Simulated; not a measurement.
The calculation's input:

```
crystal:
  periodic: [false, false, false]
  atoms:
    - symbol: C
      position_ang: [0.021160, 0.452816, -0.751533]
    - symbol: Br
      position_ang: [0.700661, -1.769466, 2.601044]
    - symbol: Ga
      position_ang: [0.357141, -0.608635, 0.763037]
    - symbol: I
      position_ang: [-0.927795, 2.256757, -0.634548]
    - symbol: H
      position_ang: [0.340434, 0.102289, -1.739991]
basis:
  gaussian:
    orbitals: def2-TZVPD
magnetization:
  spin_polarized: true
  initial_magnetization: 1
total_charge: 1
output: {forces: true, orbitals: {seedname: orbitals}}
hamiltonian:
  xc: pbe0
```

Run with:

```sh
dft run input.yaml --threads 2 --pin off --max-ram 4350MiB --events-out events.jsonl --progress --plain --runs-dir runs
```

Geometry: B3LYP-D3(BJ)/def2-SVP; core potentials replace the inner electrons of I.

Theory: isolated molecule in a Gaussian basis; Kohn-Sham density functional theory, functional PBE0.

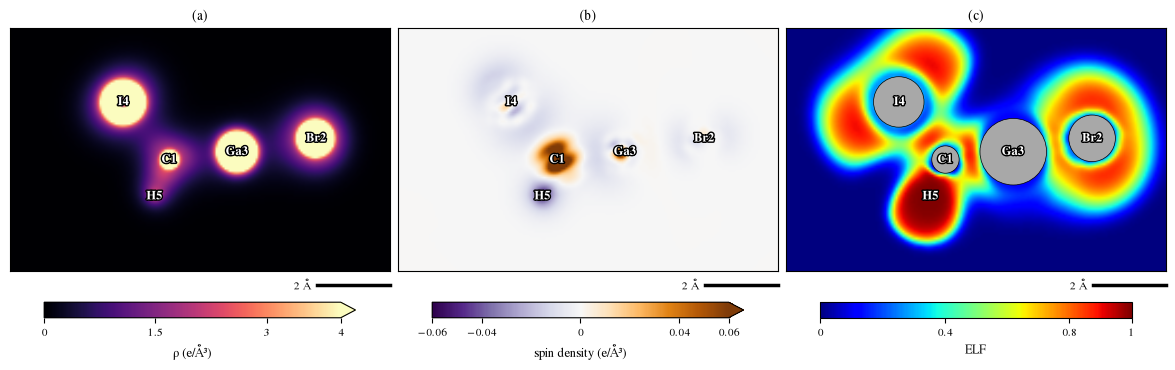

CHBrGaI (SMILES [Br][Ga+][CH]I) (charge +1, doublet). (a) electron density; (b) spin density; (c) ELF on the molecular plane. Grey discs cover the atomic cores in the ELF map.

### Interpret the plot.

The plane passes through C, Br, Ga, I and H nuclei. C–Ga (1.88 Å): ρ is about 0.9 e/Å³ halfway; the ELF peaks at about 0.90 in the valence shell of C, 0.7 Å from its nucleus, and is about 0.50 at the midpoint. C–I (2.04 Å): ρ is about 0.94 e/Å³ halfway; the ELF peaks at about 0.85 between the atoms, as expected for a covalent bond. Ga–Br (2.20 Å): ρ at the midpoint is about 0.76 e/Å³; the ELF peaks at about 0.75 in the valence shell of Br, 1.0 Å from its nucleus, and is about 0.70 at the midpoint. C–H (1.10 Å): ρ at the midpoint is about 2 e/Å³; the ELF climbs to about 1 towards the hydrogen, as it does in any bond to H; an ordinary covalent bond to hydrogen. The ELF also peaks beside Br2 and I4, away from the bonds: non-bonding electrons, paired or unpaired. The unpaired spin (1 electron) lies mostly on C1 (about 0.6), I4 (about 0.3) and Ga3 (about 0.1), in electrons by Hirshfeld's partition.

Timing: the run behind this (5 atoms in its input) needed 20 s on 2 threads of Arm Neoverse V1. The host was shared, so the time is rough. The program was a development build.
